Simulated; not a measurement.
# Dielectric response of AgBr (001) films, part 5 of 5

Aim: the electronic and static ε of rocksalt AgBr (001) from films of several thicknesses in a field.

Plane-wave DFT, PBEsol, built-in PAW.

So far. Step 25 (Field on, atoms free, 16 atoms, units 8, field -0.05 …): The dipole is -0.0945 e·Å, and the gap on the mesh 0.668 eV. Step 26 (Response with the atoms relaxed, 16 atoms, units 8): The induced dipole is that of a conductor 20.54 Å thick.

## Step 28: Static ε from the series (continued)

The equivalent conductor thickness by distance between the outer atoms:

| distance between the outer atoms (Å) | equivalent conductor thickness (Å) |
| --- | --- |
| 5.70 | 7.88 |
| 11.32 | 12.9 |
| 19.70 | 20.5 |

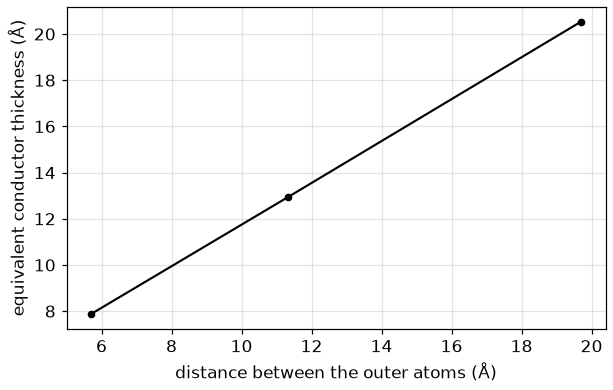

Equivalent conductor thickness against distance between the outer atoms.

By hand, from the thinnest and the thickest film: slope = (20.539 − 7.875) / (19.704 − 5.701) = 0.904, so ε = 1/(1 − 0.904) = 10.5. One nm of such a film has the capacitance of 3.9/10.5 = 0.37 nm of SiO₂ (its equivalent oxide thickness).

## Step 29: A changed input

This step: plane-wave DFT, PBEsol, built-in PAW.

System of this step: AgBr (001), 3 units. The cell holds 6 atoms: 3 Ag and 3 Br. Cell: a = 4.080 Å, b = 4.080 Å, c = 23.770 Å, α = 90.0°, β = 90.0°, γ = 90.0°. It derives from AgBr (rocksalt AgBr). Vacuum lies along c.

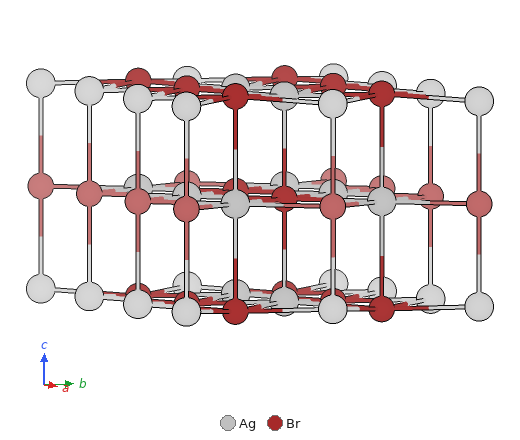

The cell of this step (silver light grey, bromine red). 2×1×1 cells are drawn. Some periodic images of atoms are drawn too.

An input spoilt on purpose, to show how the run answers: it repeats the earlier run at 0.1 V/Å, 3 units with scf.n_extra_bands to 0 and scf.occupations from method: fixed to method: fermi_dirac, width: 0.3, and scf.max_iter set to 80.

File input.yaml:

```yaml
crystal:
  lattice:
    - [4.08000613, 0.0, 0.0]
    - [0.0, 4.08000613, 0.0]
    - [0.0, 0.0, 23.77]
  atoms:
    - { symbol: Ag, position: [0.5, 0.5, 0.3854976968] }
    - { symbol: Br, position: [0.0, 0.0, 0.3800856773] }
    - { symbol: Ag, position: [0.0, 0.0, 0.5000000029] }
    - { symbol: Br, position: [0.5, 0.5, 0.4999999978] }
    - { symbol: Ag, position: [0.5, 0.5, 0.6145023003] }
    - { symbol: Br, position: [0.0, 0.0, 0.6199143249] }
kpoints:
  mp_grid: { grid: [6, 6, 1] }
hamiltonian:
  xc: pbesol
scf:
  occupations: { method: fermi_dirac, width: 0.3 }
  convergence: { dr2_threshold: 1.0e-10 }
  n_extra_bands: 0
  max_iter: 80
efield:
  axis: 3
  dipole_correction: true
  ramp_position: 0.9354
  ramp_width: 0.1291
  amplitude: 0.1
output:
  write_potential: true
  write_density: true
  volumetric_format: npy
```

Run with:

```sh
dft run input.yaml --threads 4 --pin off --max-ram 8192MiB --backend cpu --events-out ev --progress --plain --runs-dir out
```

Numbers of over 12 decimals in the logs are rounded to 6 here.

The program printed:

```text
Error: inconsistent input (scf.n_extra_bands, scf.occupations.method): n_bands = 39 leaves no empty band above the 39 bands per channel that the deck's 78 electrons occupy, and the occupations search for the Fermi level (a smearing at a finite width, or tetrahedra): a level found among occupied bands alone can fill a metal as an insulator; raise scf.n_extra_bands until at least 40 bands are solved (omitted, it auto-derives to 55) (see scf.n_extra_bands in the input reference)
```

Wall time 0.12 s (4 threads of Arm Neoverse V1, shared host); peak memory 0.084 GiB.

The input was rejected at the start.

The program's message: “Error: inconsistent input (scf.n_extra_bands, scf.occupations.method): n_bands = 39 leaves no empty band above the 39 bands per channel that the deck's 78 electrons occupy, and the occupations search …”

The fault put into the input: too few bands.

## Step 30: A changed input

Another changed input: it repeats the earlier run at 0.1 V/Å, 3 units with scf.eigensolver.kind to davidson, basis.precision to f64 and scf.n_extra_bands to 1.

Changes to input.yaml since step 29:

```diff
@@ -17,6 +17,6 @@
 scf:
-  occupations: { method: fermi_dirac, width: 0.3 }
+  occupations: { method: fixed }
   convergence: { dr2_threshold: 1.0e-10 }
-  n_extra_bands: 0
-  max_iter: 80
+  eigensolver: { kind: davidson }
+  n_extra_bands: 1
 efield:
@@ -31 +31,3 @@
   volumetric_format: npy
+basis:
+  precision: f64
```

The program printed:

```text
[...]
davidson cushion auto → on  (no smearing: the cushion is to keep the highest requested band from converging to the state above it; pin scf.eigensolver.cushion to override)
Crystal: 6 atoms, lattice volume = 395.686 Å³
Basis set: ecut = 420 eV, 7751 PW (Γ)
Bands: 40, of which v1, the nominal top of the filled ones, is band 39 counted from 1 (38 counted from 0)
Symmetry: 8 space group operations
k-points: 10 of 36
[...]
SCF iter  13: F=-30777.270006 eV  HF=-30777.270006 eV  |F-HF|=4.00e-11  |Δ(HF+E_count)|=   1.32e-9  Δρ=1.62e-7  dr2=7.10e-11  ethr=3.75e-12  p=0.066 e·Å  D=3.04e-2 V/Å  ΔV_dip=-0.72 eV  dr2_dipole=3.00e-13  V_vac-E_F(+/−)=5.98/4.70 eV  ⟨swp⟩=3.6  Hψ=1125  notcnv=0
SCF 1 converged in 13 iterations: F = -30777.270006 eV  dr2 = 7.10e-11
[...]
SCF converged after 13 iterations
[...]
Free energy (F): -30777.270006 eV
[...]
Internal energy: -30777.270006 eV  (E = F + TS)
E sigma→0 (E₀):  -30777.270006 eV
Fermi energy:    -0.560809 eV
Dipole field:    D = 0.030393 V/Å  (p = 0.066461 e·Å, saw-weighted, corrected)
Work function:   not extracted (applied field tilts the vacuum); planar V_es + V_field profile in the machine report
[...]
--- Band table (eV; the first three rows and the last of 10) ---
  k-point 0: bands = [... 35 lower, -2.2638, -2.2638, -2.1439, -2.0369, 0.2358]
  k-point 1: bands = [... 35 lower, -1.8913, -1.7153, -1.5775, -1.5020, 1.1212]
  k-point 2: bands = [... 35 lower, -1.1906, -1.1389, -1.0148, -0.8899, 2.6645]
  k-point 9: bands = [... 35 lower, -2.7137, -2.7137, -2.2904, -2.0130, 0.9530]
```

Run time: 8.6 s. Hardware: 4 threads; peak memory 0.7 GiB.

Numbers from this step:

```yaml
gap_on_the_k_mesh: 0.7966 eV
dipole_along_the_normal: 0.06646 e·Å
```

| quantity | this run | earlier run | difference |
| --- | --- | --- | --- |
| dipole along the normal (e·Å) | 0.06646 | 0.06646 | -1.9e-7 |
| gap on the k-mesh (eV) | 0.7966 | 0.7966 | -1.7e-6 |

Nothing in the table moves by 0.01 in its unit (for the dipole 0.5 % and 5e-5 e·Å). The run took 13 SCF cycles against 12.

## Step 31: What came out

| Item | Value |
| --- | --- |
| electronic ε from the thickness series | 6.51 |
| static ε from the thickness series | 10.5 |
| local electronic ε, middle of 8 units | 6.67 |

What this shows: The films give an electronic ε of 6.51 and a static ε of 10.5. The slope of the series and the field inside the thickest film give 6.51 and 6.67, in agreement. Ions raise ε from 6.51 to 10.5. The in-plane lattice constants are held at typed bulk values. Semilocal functionals tend to overestimate the electronic ε a little.

[Logs are printed without paths, hosts, clocks, repeated set-up lines and the standing remarks that a program may print on its own settings, such as how far it seeks lower states.]

[Hosts, paths, dates, database ids (printed as entryN), source tags and the programs' standing remarks are cut or masked in the printed files.]

[Maps of the electrostatic potential energy from the program leave out the sawtooth potential of an applied field or a dipole correction, so their vacuum need not be flat; planar profiles and work functions include it.]
